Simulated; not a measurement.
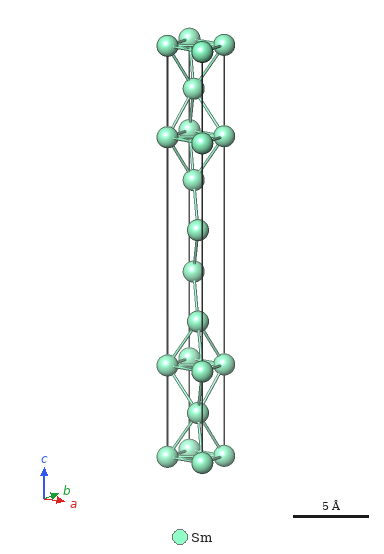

Shown here is a ball-and-stick view of the crystal, taken slightly off an axis. The outline marks the conventional unit cell.

Lattice: a = 3.813 Å, b = 3.813 Å, c = 27.680 Å, α = 90.00°, β = 90.00°, γ = 120.00°.

Determine the atoms per cell.

9 (samarium), counting shared atoms by their share.

Which Bravais lattice does it have?

Rhombohedral (trigonal R) lattice; the crystal system is trigonal.

Name the space group.

R-3m (No. 166), with Sm on 3a and Sm on 6c.

Identify the structure type.

Α-samarium (9R) type.

In how many dimensions do the bonds extend?

The bonds build a three-dimensional framework.

The structure comes from a structure type known for this element. Earlier steps of the study may have refined or changed the cell and positions. It was set up as input for a calculation with the program.

Cost: a run of the PBE fixed-volume relaxation with spin-orbit coupling behind this (3 atoms in its input) was stopped at its time limit after 16 min of wall time on 4 threads (processor not recorded). The program was a development build.
